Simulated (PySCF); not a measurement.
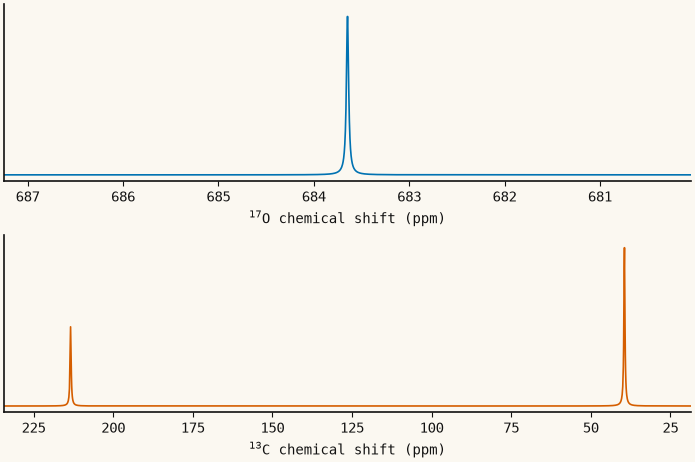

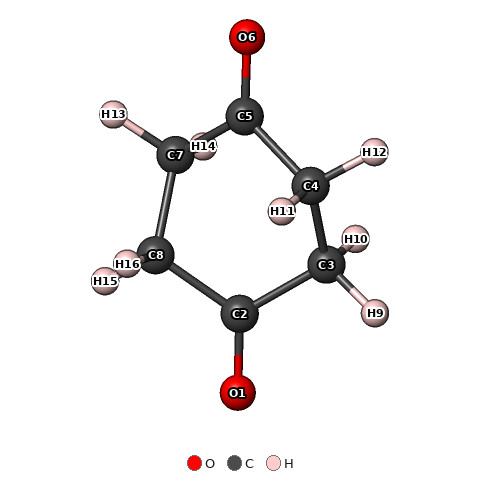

Spectrum and numbered structure of C₆H₈O₂ (1,4-cyclohexanedione), SMILES O=C1CCC(=O)CC1. GIAO shifts, PBE0/pcSseg-1 with PySCF 2.14.0, at a GFN2-xTB geometry (no frequency check), against H₂O for ¹⁷O and TMS for ¹³C computed at the same level (¹⁷O: a single water molecule, while the usual scale starts at liquid water and gives values some tens of ppm lower). Gas phase, fully decoupled, line heights follow the number of nuclei, widths are arbitrary (no quadrupolar broadening); values of one conformer, averaged over methyl-type rotors and exact or near symmetry; other conformers aren't averaged in.

> Where does the ¹⁷O line lie?

At 683.6 ppm (O1 and O6).

> Which atoms give which ¹³C line?

```csv
δ (ppm),nuclei,atoms
213.4,2,"C2, C5"
39.5,4,"C3, C4, C7, C8"
```

Caveats: the tight-binding geometry is rougher than a DFT one and adds to the error.

Time and hardware: the PBE0/pcSseg-1 NMR shielding run behind this (16 atoms in its input) took 24 s on one thread of Intel Xeon 6975P-C, with a peak memory of 0.8 GiB. The host was shared with other jobs, which can slow a run.
